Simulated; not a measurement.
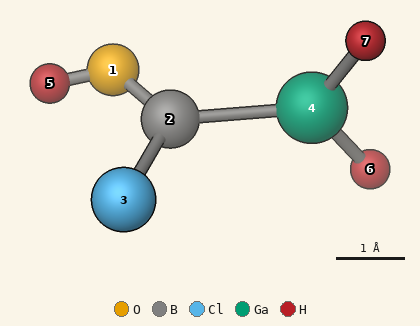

The structure (ball-and-stick view, seen at an oblique angle; atoms are numbered from 1 in the order of the input). Sticks mark near contacts.

Run report: GaBH3ClO, single-point calculation

- system: GaBH3ClO
- method: SVWN5/def2-SVP, RKS

The geometry was optimised with PBE0/def2-SVP.

## What the program printed
```
Functional definition: SVWN5
  name "SVWN5"
  exchange = slater_x
  correlation = vwn5_c
1021 factors; their error is unknown
mean field evaluation 1: about -67510.8424 eV, gradient 6.0e1 eV
mean field evaluation 2: about -67477.3364 eV, gradient 1.4e2 eV
mean field evaluation 4: about -67516.6870 eV, gradient 1.1e1 eV
mean field evaluation 8: about -67516.8788 eV, gradient 2.3e-1 eV
mean field evaluation 16: about -67516.8357 eV, gradient 3.2e-5 eV
mean field -67516.83567546 eV, -2481.1979465184 hartree, gradient 3.2e-5 eV, S^2 0.000000; 0 other end points of the search recorded, 0 dependent functions left out
reference -67516.83571166 eV, -2481.1979478485 hartree; 32, 32 occupied and 61, 61 virtual orbitals, 1021 factors
Total energy: -67516.83571166 eV, -2481.1979478485 hartree
```

This output came from the following input.

## The input
```yaml
crystal:
  periodic: [false, false, false]
  atoms:
    - symbol: O
      position_ang: [-0.851656, -1.236576, 0.932287]
    - symbol: B
      position_ang: [-0.041514, -0.664808, 0.027677]
    - symbol: Cl
      position_ang: [0.898897, -1.729226, -1.066928]
    - symbol: Ga
      position_ang: [0.200080, 1.404681, -0.188509]
    - symbol: H
      position_ang: [-0.844426, -2.204012, 0.898032]
    - symbol: H
      position_ang: [-0.685476, 2.238958, -1.190382]
    - symbol: H
      position_ang: [1.323895, 2.191084, 0.587822]
basis:
  gaussian:
    orbitals: def2-SVP
hamiltonian:
  xc: {name: SVWN5}
```

Run as:
```bash
dft run job.yaml --threads 1 --pin off --max-ram 3480MiB --events-out events.jsonl --progress --plain --runs-dir runs
```

## Key numbers

| quantity | value |
| --- | --- |
| outcome | converged |
| total energy | −2481.197948 hartree |
| basis functions | 93 |
| SCF solution under orbital rotations | stable |
| hardware | 1 thread of Arm Neoverse V2, 112 GiB of memory available, shared host |
| wall time | 1.2 s |
| peak memory | 0.12 GiB |
